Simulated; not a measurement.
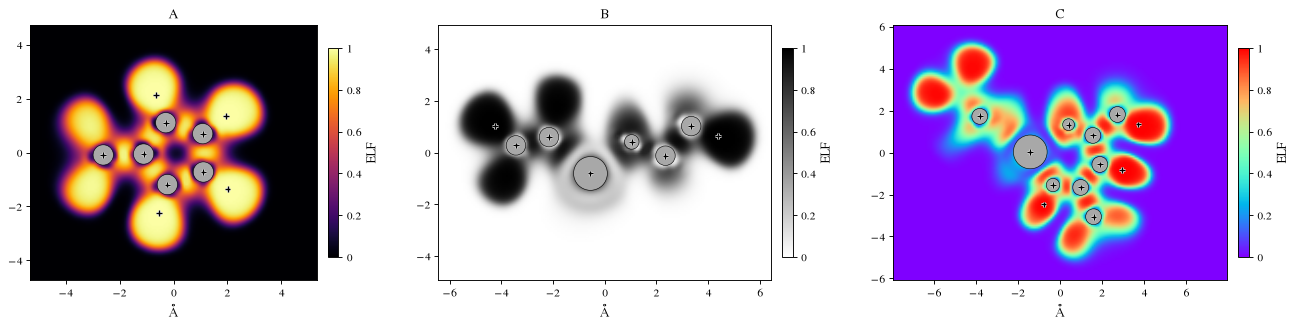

The electron localisation function of 3 systems, each on a plane through atoms (crosses mark nuclei in the plane; grey discs cover the cores).

Level of theory: RKS PBE0-D4/def2-TZVP.

System 1: C10H16CuN2O2 (charge −1), the plane of atoms O2, C3 and C5. Geometry: PBE-D4/def2-SVP.

```yaml
atoms:
  - { symbol: Cu, position_ang: [-0.4890, 0.4639, 0.0566] }
  - { symbol: O, position_ang: [1.2179, 0.5835, -1.3871] }
  - { symbol: C, position_ang: [2.1770, 1.3832, -1.1895] }
  - { symbol: C, position_ang: [3.3203, 1.3242, -2.2162] }
  - { symbol: C, position_ang: [2.3236, 2.3080, -0.1196] }
  - { symbol: C, position_ang: [1.4403, 2.4752, 0.9872] }
  - { symbol: C, position_ang: [1.8449, 3.5087, 2.0317] }
  - { symbol: N, position_ang: [0.2903, 1.8328, 1.1429] }
  - { symbol: H, position_ang: [4.1202, 2.0749, -2.0484] }
  - { symbol: H, position_ang: [3.7723, 0.3089, -2.2001] }
  - { symbol: H, position_ang: [2.9031, 1.4616, -3.2367] }
  - { symbol: H, position_ang: [3.2380, 2.9220, -0.1110] }
  - { symbol: H, position_ang: [2.9456, 3.5568, 2.1637] }
  - { symbol: H, position_ang: [1.3875, 3.2790, 3.0175] }
  - { symbol: H, position_ang: [1.5080, 4.5282, 1.7372] }
  - { symbol: H, position_ang: [-0.1476, 2.0779, 2.0398] }
  - { symbol: O, position_ang: [-0.4814, -1.3298, 1.3928] }
  - { symbol: C, position_ang: [-1.2612, -2.3018, 1.1797] }
  - { symbol: C, position_ang: [-1.1219, -3.4952, 2.1393] }
  - { symbol: C, position_ang: [-2.2323, -2.4199, 0.1478] }
  - { symbol: C, position_ang: [-2.4551, -1.4964, -0.9155] }
  - { symbol: C, position_ang: [-3.3934, -1.9514, -2.0270] }
  - { symbol: N, position_ang: [-1.8714, -0.3104, -1.0215] }
  - { symbol: H, position_ang: [-1.8644, -4.3024, 1.9696] }
  - { symbol: H, position_ang: [-0.1003, -3.9224, 2.0429] }
  - { symbol: H, position_ang: [-1.2102, -3.1357, 3.1868] }
  - { symbol: H, position_ang: [-2.8169, -3.3530, 0.1146] }
  - { symbol: H, position_ang: [-4.2077, -2.5985, -1.6394] }
  - { symbol: H, position_ang: [-2.8456, -2.5418, -2.7955] }
  - { symbol: H, position_ang: [-3.8566, -1.0820, -2.5411] }
  - { symbol: H, position_ang: [-2.1341, 0.1517, -1.9013] }
```

System 2: C14H14N2O2Ti, the plane of atoms C15, C17 and C18. Geometry: PBE-D4/def2-SVP.

```xyz
33

Ti    0.0403    0.2681   -0.1311
C     0.3049    0.4596    2.2832
C     1.6570    0.6001    2.9091
C    -0.5559    1.5166    1.8409
C    -1.7367    0.9487    1.2999
C    -1.6188   -0.4758    1.3936
C    -0.3747   -0.7648    2.0141
H     2.3590   -0.1572    2.5081
H     1.5975    0.4560    4.0088
H     2.0892    1.6018    2.7254
H    -0.3177    2.5860    1.8822
H    -2.5888    1.5027    0.8898
H    -2.3637   -1.2146    1.0759
H     0.0246   -1.7662    2.2086
C    -0.8913   -0.9516   -2.0108
C    -1.0280   -2.4431   -2.0298
C    -1.8617   -0.0168   -1.5511
C    -1.3523    1.3060   -1.7420
C    -0.0773    1.1893   -2.3643
C     0.2193   -0.1876   -2.5053
H    -0.0429   -2.9458   -1.9830
H    -1.5247   -2.7725   -2.9678
H    -1.6434   -2.8102   -1.1845
H    -2.8421   -0.2748   -1.1340
H    -1.8603    2.2434   -1.4859
H     0.5895    2.0185   -2.6212
H     1.1562   -0.6064   -2.8906
N     1.4303    1.6488   -0.1361
C     2.2737    2.4925    0.0762
O     3.1108    3.3193    0.2728
N     1.2676   -1.2644   -0.1001
C     1.9449   -2.2623   -0.2207
O     2.6154   -3.2434   -0.3306
```

System 3: C8H14OSn, the plane of atoms Sn1, O17 and C18. Geometry: r2SCAN-D4/def2-SVP; core potentials replace the inner electrons of Sn.

```xyz
24

Sn    0.2460    0.3493    0.2147
C     0.1348    0.0755    2.3273
C     0.4382    1.0308    3.2169
H    -0.2030   -0.9073    2.6837
H     0.7776    2.0303    2.9159
H     0.3630    0.8602    4.2992
C     2.2549    0.2316   -0.5280
C     3.2787   -0.0744    0.2810
H     2.4545    0.4319   -1.5904
H     3.1375   -0.2812    1.3505
H     4.3121   -0.1336   -0.0870
C    -0.7722    2.1319   -0.4091
C    -1.6239    2.7647    0.4091
H    -0.5895    2.5418   -1.4116
H    -1.8398    2.4002    1.4215
H    -2.1503    3.6799    0.1052
O    -0.7593   -1.2579   -0.4482
C    -0.8957   -1.4942   -1.8306
C    -1.6589   -2.7889   -2.0312
H    -1.4392   -0.6639   -2.3353
H     0.0954   -1.5695   -2.3323
H    -1.7904   -3.0146   -3.1019
H    -1.1183   -3.6237   -1.5585
H    -2.6522   -2.7187   -1.5612
```

Q: Which map belongs to which system?

A: Panel A is system 2, C14H14N2O2Ti: the plane holds C and H. C–C (1.42 Å): the ELF peaks at about 0.95 between the atoms (localised, covalent bonding). Panel B is system 3, C8H14OSn: the plane holds Sn, C, H and O. C–C (1.34 Å): the ELF peaks at about 0.90 between the atoms: a multiple bond. Panel C is system 1, C10H16CuN2O2: the plane holds Cu, O, C, N and H. C–O (1.26 Å): the ELF peaks at about 0.85 between the atoms, as expected for a short, strongly polar bond.

Time and hardware: 3 timed runs behind this (PBE0-D4/def2-TZVP single point; inputs of 24 to 33 atoms) took 3.7 to 5.5 s of wall time each, on one NVIDIA H100 GPU, with 2 threads of AMD EPYC 7R13. Launch command of the longest: `dft run in.yaml --threads 2 --pin off --events-out ev --progress --plain --max-ram 22528MiB --backend cuda --devices 0, --max-vram 18GiB`. The hosts and some GPUs were shared, and the program was a development build.
